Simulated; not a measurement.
C3H8Be (SMILES [BeH][CH2]CC)

```xyz
12

C    -1.0447   -0.5513    1.4417
C     0.4786   -0.3371    1.3060
C     0.9983    0.8306    2.1457
Be   -2.0503    0.7268    1.0006
H    -2.8605    1.7216    0.6438
H    -1.2752   -0.8256    2.4932
H    -1.3450   -1.4454    0.8572
H     1.0226   -1.2548    1.5954
H     0.7384   -0.1630    0.2462
H     2.0891    0.9531    2.0496
H     0.5320    1.7855    1.8429
H     0.7724    0.6823    3.2152
```

Geometry: B3LYP-D3(BJ)/def2-SVP.

Level of theory: isolated molecule in a Gaussian basis; Kohn-Sham density functional theory, functional PBE0.

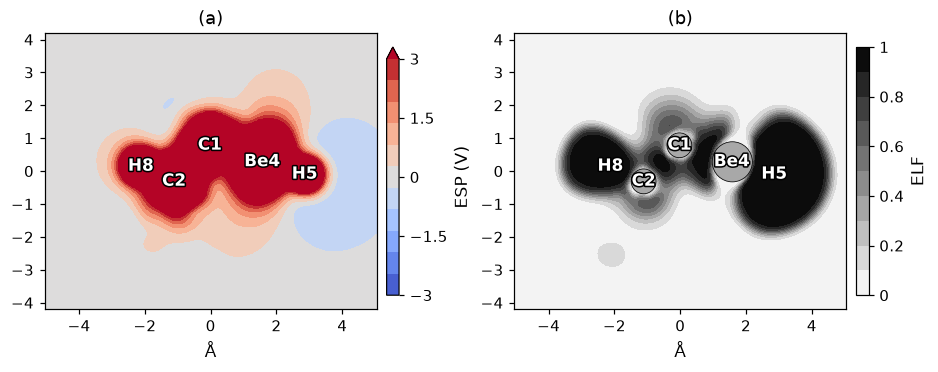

Figure 1. (a) electrostatic potential; (b) electron localisation function on the plane of atoms C2, C1 and Be4. Grey discs cover the atomic cores in the ELF map.

**What does the map show?**

The section cuts through C, Be and H sites.
C–C (1.54 Å): the ELF peaks at about 0.95 between the atoms: a covalent bond.
C–Be (1.69 Å): the ELF peaks at about 0.95 between the atoms, as expected for a polar covalent bond.
C–H (1.11 Å): the ELF climbs to about 1 towards the hydrogen, as it does in any bond to H (a covalent bond by its length).
Be–H (1.33 Å): the ELF climbs to about 1 towards the hydrogen.
In this plane, outside the dense part of the molecule, the potential is most negative (−0.7 V) near H5.

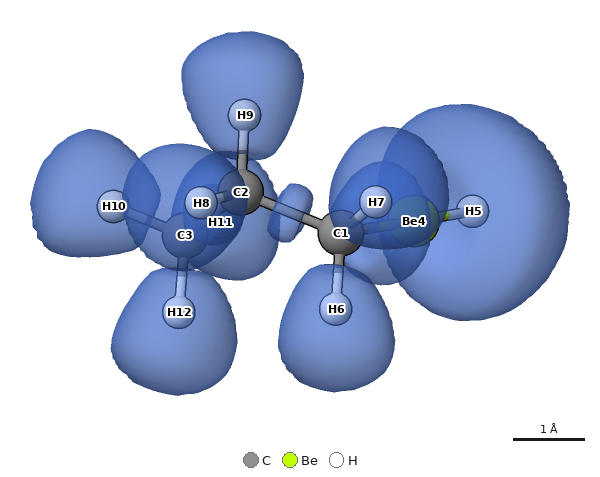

Figure 2. Isosurface of the ELF at 0.8 (blue), seen from one side. Core shells and regions of very low density are left out.

**Where are the electrons localised?**

The surface consists of one region between bonded Be–C atoms (shared pairs), two regions between bonded C–C atoms (shared pairs) and eight regions around hydrogen nuclei. Along the contacts the grid gives the following. C–C (1.53 Å): the ELF peaks at about 0.95 between the atoms (a covalent bond).

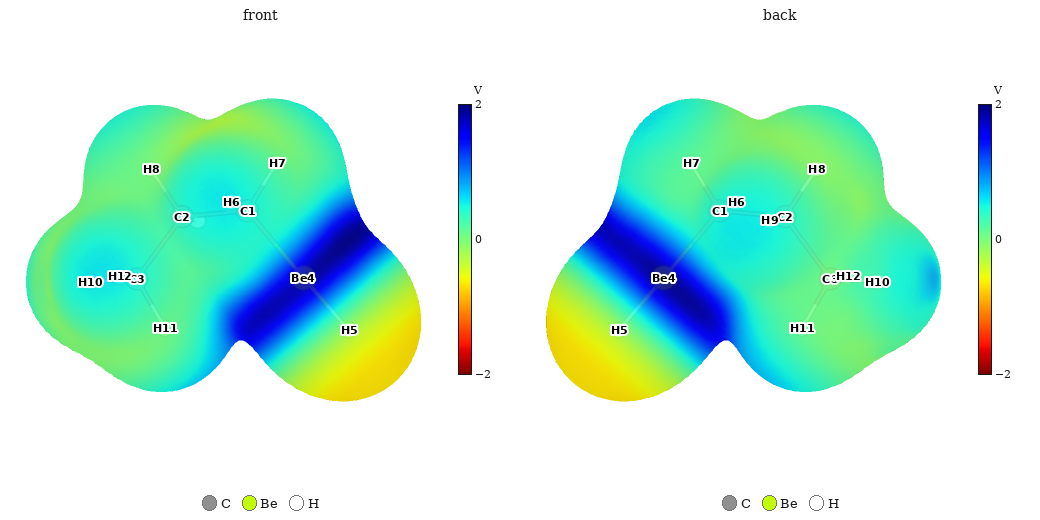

Figure 3. The molecular electrostatic potential painted on the density surface at 0.002 e/bohr³, seen from the front and from behind; the colour scale runs from red (negative) to blue (positive).

**Describe the electrostatic potential map.**

The most negative region (about −0.7 V) lies over H5, the most positive (about +1.9 V) over Be4.

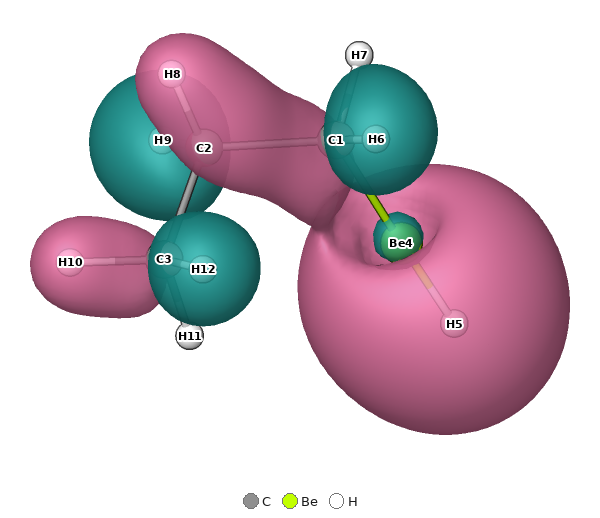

Figure 4. The HOMO−1 at ±0.08 Å⁻³ᐟ² (teal and pink are the two phases), seen at a tilt.

**Where does this orbital lie, and at what energy?**

Its weight (Hirshfeld) is mainly on H5 (about 40 %), Be4 (about 30 %) and C2 (about 10 %). Its energy is −9.11 eV.

Run time: the run behind this (12 atoms in its input) took 11 s (wall time) on 2 threads of Intel Xeon at 2.5 GHz (Skylake/Cascade Lake). Launch command: `dft run input.yaml --threads 2 --pin off --max-ram 4350MiB --events-out events.jsonl --progress --plain --runs-dir runs`. The host was shared, so the time is rough. The program was a development build.
